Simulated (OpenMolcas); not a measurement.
**HS− (hydrosulfide): a chain of runs**

Aim: the energy (UHF/3-21G), then the energy (CASSCF(2,2)/3-21G), then the energy (CASPT2(2,2)/3-21G), then the energy (SC-NEVPT2(2,2)/3-21G), then the energy (MRCI(2,2)/3-21G) of HS− (hydrosulfide). 

The calculation is run with OpenMolcas 26.06.

**1. The structure to begin with**

The species is HS− (2 atoms), meant as a singlet with charge -1. SMILES: `[SH-]`. The S1–H2 distance was set to 2.692 Å, away from the relaxed value.

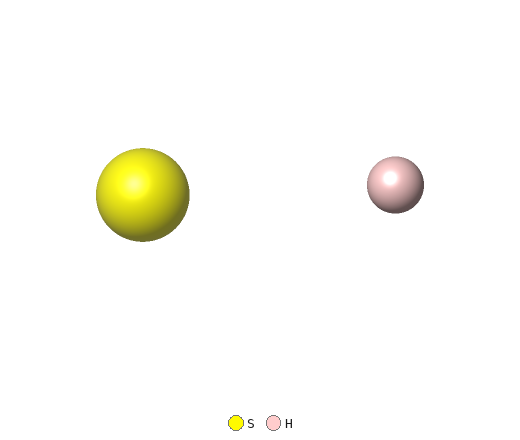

Viewed from a chosen angle; sulfur yellow, hydrogen pink.

**2. A single-point energy at UHF/3-21G (run 1)**

Input file coord.xyz:

```xyz
2

S      1.724071    -0.563691     0.886485
H     -0.574700     0.187900    -0.295500
```

Input file step1.input:

```
>>> EXPORT MOLCAS_PRINT=2

&GATEWAY
 BasLib=$CurrDir
 Coord=coord.xyz
 Basis=3-21G
 Group=NoSym

&SEWARD

&SCF
 UHF
 Charge=-1
 Scramble=0.25
 PrOrbitals=1 1
```

The basis set 3-21G is read from a file made from the Basis Set Exchange's data (not shown).

Launch:

```
$ export MOLCAS_MEM=1860
$ pymolcas step1.input > step1.log
```

Output:

```text
--- Start Module: gateway ---
[...]
--- Stop Module: gateway /rc=_RC_ALL_IS_WELL_ ---
--- Start Module: seward ---
[...]
      Basis functions           15
--- Stop Module: seward /rc=_RC_ALL_IS_WELL_ ---
--- Start Module: scf ---
[...]
       Convergence after  26 Iterations
[...]
::    Total SCF energy                               -396.0661724548
[...]
      Total spin, S                                     0.5741945106
[...]
      Total electronic charge=   18.000000
      Total            charge=   -1.000000
[...]
      Dipole Moment (debye):
      Origin of the operator (angstrom)=    1.6538   -0.5407    0.8504
                   X=  2.3799E-02               Y= -7.7811E-03               Z=  1.2237E-02           Total=  2.7869E-02
      Center of Charge (angstrom)
[...]
--- Stop Module: scf /rc=_RC_ALL_IS_WELL_ ---
[...]
```

It took 1.9 s on 1 thread of Arm Neoverse V1, shared host; peak memory 0.37 GiB.

**3. The energy at CASSCF(2,2)/3-21G (run 2)**

coord.xyz is that of step 2.

Input file step2.input:

```
&gateway
 baslib
 $CurrDir
 coord
 coord.xyz
 basis
 3-21G
 group
 NoSym

&seward

&rasscf
 fileorb
 $CurrDir/step1.UnaOrb
 spin
 1
 nactel
 2 0 0
 inactive
 8
 ras2
 2
 orblisting
 Nothing
```

The basis set 3-21G is read from a file made from the Basis Set Exchange's data (not shown).

Launch:

```
$ export MOLCAS_MEM=1860
$ pymolcas step2.input > step2.log
```

Output:

```text
--- Start Module: gateway ---
[...]
--- Stop Module: gateway /rc=_RC_ALL_IS_WELL_ ---
--- Start Module: seward ---
[...]
      Basis functions           15
--- Stop Module: seward /rc=_RC_ALL_IS_WELL_ ---
--- Start Module: rasscf ---
[...]
      Number of active orbitals                  2
[...]
      Spin quantum number                      0.0
[...]
      Active orbitals                            2
[...]
      Number of CSFs                             3
[...]
      Number of root(s) required                 1
[...]
      Convergence after  9 iterations
[...]
      printout of CI-coefficients larger than  0.05 for root  1
      energy=    -396.077828
      conf/sym  11     Coeff  Weight
             1  20  -0.88235 0.77855
             3  02   0.47059 0.22145
      Natural orbitals and occupation numbers for root  1
      sym 1:   1.557095   0.442905
      ************************************************************************************************************************
      *                                                    Final results                                                     *
[...]
::    RASSCF root number  1 Total energy:   -396.07782785
[...]
      Total electronic charge=   18.000000
      Total            charge=   -1.000000
[...]
      Dipole Moment (debye):
      Origin of the operator (angstrom)=    1.6538   -0.5407    0.8504
                   X=  4.0626E-01               Y= -1.3283E-01               Z=  2.0889E-01           Total=  4.7573E-01
      Center of Charge (angstrom)
[...]
--- Stop Module: rasscf /rc=_RC_ALL_IS_WELL_ ---
[...]
```

Run time: 1.6 s. Hardware: 1 thread of Arm Neoverse V1, shared host; peak memory 0.37 GiB.

**4. A single-point energy at CASPT2(2,2)/3-21G (run 3)**

coord.xyz is that of step 3.

Input file step3.inp:

```
* HS CASPT2
&GATEWAY
BasLib = $CurrDir
Coord = coord.xyz
Basis = 3-21G
Group = NoSym
&SEWARD
&RASSCF
FileOrb = $CurrDir/step2.RasOrb
Spin = 1
Nactel = 2 0 0
Inactive = 8
Ras2 = 2
OrbListing = Nothing
&CASPT2
Imaginary = 0.1
Frozen = 5
```

The basis set 3-21G is read from a file made from the Basis Set Exchange's data (not shown).

Launch:

```
$ export MOLCAS_MEM=1860
$ pymolcas step3.inp > step3.log
```

Output:

```text
--- Start Module: gateway ---
[...]
--- Stop Module: gateway /rc=_RC_ALL_IS_WELL_ ---
[...]
      Basis functions           15
[...]
--- Start Module: rasscf ---
[...]
      Number of active orbitals                  2
[...]
      Spin quantum number                      0.0
[...]
      Active orbitals                            2
[...]
      Number of CSFs                             3
[...]
      Number of root(s) required                 1
[...]
      Convergence after  4 iterations
[...]
      printout of CI-coefficients larger than  0.05 for root  1
      energy=    -396.077828
      conf/sym  11     Coeff  Weight
             1  20  -0.88235 0.77855
             3  02   0.47059 0.22145
      Natural orbitals and occupation numbers for root  1
      sym 1:   1.557094   0.442906
      ************************************************************************************************************************
      *                                                    Final results                                                     *
[...]
::    RASSCF root number  1 Total energy:   -396.07782785
[...]
      Total electronic charge=   18.000000
      Total            charge=   -1.000000
[...]
      Dipole Moment (debye):
      Origin of the operator (angstrom)=    1.6538   -0.5407    0.8504
                   X=  4.0623E-01               Y= -1.3282E-01               Z=  2.0888E-01           Total=  4.7570E-01
      Center of Charge (angstrom)
[...]
--- Stop Module: rasscf /rc=_RC_ALL_IS_WELL_ ---
--- Start Module: caspt2 ---
[...]
 ###    WARNING: User changed nr of frozen orbitals.                         ###
 ###############################################################################
[...]
      E2 (Variational):          -0.0344298354
      Total energy:            -396.1122576885
[...]
      Reference weight:           0.98407
[...]
::    CASPT2 Root  1     Total energy:   -396.11225769
[...]
--- Stop Module: caspt2 /rc=_RC_ALL_IS_WELL_ ---
[...]
```

Wall time 1.6 s (1 thread of Arm Neoverse V1, shared host); peak memory 0.37 GiB.

**5. A single-point energy at SC-NEVPT2(2,2)/3-21G (run 4)**

coord.xyz is that of step 4.

Input file step4.input:

```
* HS NEVPT2
>>> EXPORT MOLCAS_PRINT=2

&GATEWAY
  BasLib=$CurrDir
  Coord=coord.xyz
  Basis=3-21G
  Group=NoSym

&SEWARD

&RASSCF
  FileOrb=$CurrDir/step2.RasOrb
  Spin=1
  Nactel=2 0 0
  Inactive=8
  Ras2=2
  OrbListing=Nothing

&CASPT2
  SC-NEVPT2
  Frozen=5
```

The basis set 3-21G is read from a file made from the Basis Set Exchange's data (not shown).

Launch:

```
$ export MOLCAS_MEM=1860
$ pymolcas step4.input > step4.log
```

Output:

```text
--- Start Module: gateway ---
[...]
--- Stop Module: gateway /rc=_RC_ALL_IS_WELL_ ---
[...]
      Basis functions           15
[...]
--- Start Module: rasscf ---
[...]
      Number of active orbitals                  2
[...]
      Spin quantum number                      0.0
[...]
      Active orbitals                            2
[...]
      Number of CSFs                             3
[...]
      Number of root(s) required                 1
[...]
      Convergence after  4 iterations
[...]
      printout of CI-coefficients larger than  0.05 for root  1
      energy=    -396.077828
      conf/sym  11     Coeff  Weight
             1  20  -0.88235 0.77855
             3  02   0.47059 0.22145
      Natural orbitals and occupation numbers for root  1
      sym 1:   1.557094   0.442906
      ************************************************************************************************************************
      *                                                    Final results                                                     *
[...]
::    RASSCF root number  1 Total energy:   -396.07782785
[...]
      Total electronic charge=   18.000000
      Total            charge=   -1.000000
[...]
      Dipole Moment (debye):
      Origin of the operator (angstrom)=    1.6538   -0.5407    0.8504
                   X=  4.0623E-01               Y= -1.3282E-01               Z=  2.0888E-01           Total=  4.7570E-01
      Center of Charge (angstrom)
[...]
--- Stop Module: rasscf /rc=_RC_ALL_IS_WELL_ ---
--- Start Module: caspt2 ---
[...]
 ###    WARNING: User changed nr of frozen orbitals.                         ###
 ###############################################################################
[...]
      E2 (Variational):          -0.0336866234
[...]
      E2 (Variational):          -0.0336808686
      Total energy:            -396.1115087217
[...]
      Reference weight:           0.98515
[...]
::    SC-NEVPT2 Root  1     Total energy:   -396.11150872
[...]
--- Stop Module: caspt2 /rc=_RC_ALL_IS_WELL_ ---
[...]
```

It took 1.6 s on 1 thread of Arm Neoverse V1, shared host; peak memory 0.37 GiB.

**6. A single-point energy at MRCI(2,2)/3-21G (run 5)**

coord.xyz is that of step 5.

Input file step5.input:

```
* HS MRCI
>>> EXPORT MOLCAS_PRINT=2

&GATEWAY
  BasLib=$CurrDir
  Coord=coord.xyz
  Basis=3-21G
  Group=NoSym

&SEWARD

&RASSCF
  FileOrb=$CurrDir/step2.RasOrb
  Spin=1
  Nactel=2 0 0
  Inactive=8
  Ras2=2
  OrbListing=Nothing

&MOTRA
  LumOrb
  Frozen=5

&GUGA
  Electrons=8
  Spin=1
  Inactive=3
  Active=2
  CIAll=1

&MRCI
  SDCI
```

The basis set 3-21G is read from a file made from the Basis Set Exchange's data (not shown).

Launch:

```
$ export MOLCAS_MEM=1860
$ pymolcas step5.input > step5.log
```

Output:

```text
--- Start Module: gateway ---
[...]
--- Stop Module: gateway /rc=_RC_ALL_IS_WELL_ ---
[...]
      Basis functions           15
[...]
      Number of active orbitals                  2
[...]
      Spin quantum number                      0.0
[...]
      Active orbitals                            2
[...]
      Number of CSFs                             3
[...]
      Number of root(s) required                 1
[...]
      Convergence after  4 iterations
[...]
      printout of CI-coefficients larger than  0.05 for root  1
      energy=    -396.077828
      conf/sym  11     Coeff  Weight
             1  20  -0.88235 0.77855
             3  02   0.47059 0.22145
      Natural orbitals and occupation numbers for root  1
      sym 1:   1.557094   0.442906
      ************************************************************************************************************************
      *                                                    Final results                                                     *
[...]
::    RASSCF root number  1 Total energy:   -396.07782785
[...]
      Dipole Moment (debye):
      Origin of the operator (angstrom)=    1.6538   -0.5407    0.8504
                   X=  4.0623E-01               Y= -1.3282E-01               Z=  2.0888E-01           Total=  4.7570E-01
      Center of Charge (angstrom)
[...]
      *** WARNING: Default frozen orbitals is overwritten by user input.
      *** Default values:   5
[...]
--- Start Module: guga ---
[...]
--- Stop Module: guga /rc=_RC_ALL_IS_WELL_ ---
--- Start Module: mrci ---
[...]
       (But an ACPF correction will be computed)
       USE THE DEFAULT ACPF G-VALUE GFAC=  0.25000000000000000
[...]
                      CI ENERGY:  -396.11813979
[...]
                ACPF CORRECTION:    -0.00068098
[...]
      Total electronic charge=   18.000000
      Total            charge=   -1.000000
[...]
     ACPF CORRECTION:     -0.00068098
[...]
  CI State   1     Total energy:   -396.11813979     QDav:     -0.00091311     QACPF:     -0.00068098
[...]
--- Stop Module: mrci /rc=_RC_ALL_IS_WELL_ ---
[...]
```

It took 1.7 s on 1 thread of Arm Neoverse V1, shared host; peak memory 0.37 GiB.

**7. Results**

| quantity | value |
| --- | --- |
| run 1, UHF/3-21G: total energy | -396.06617 Eh |
| run 1, UHF/3-21G: HOMO energy | -1.38 eV |
| run 1, UHF/3-21G: LUMO energy | 8.14 eV |
| run 1, UHF/3-21G: HOMO–LUMO gap (to an unbound level, set by the basis) | 9.52 eV |
| run 1, UHF/3-21G: ⟨S²⟩ | 0.904 |
| run 2, CASSCF(2,2)/3-21G: total energy | -396.07783 Eh |
| run 3, CASPT2(2,2)/3-21G: total energy | -396.11226 Eh |
| run 4, SC-NEVPT2(2,2)/3-21G: total energy | -396.11151 Eh |
| run 5, MRCI(2,2)/3-21G: total energy | -396.11814 Eh |

⟨S²⟩ (run 1, UHF/3-21G) is 0.90 where a pure singlet has 0.00: the reference is spin-contaminated.
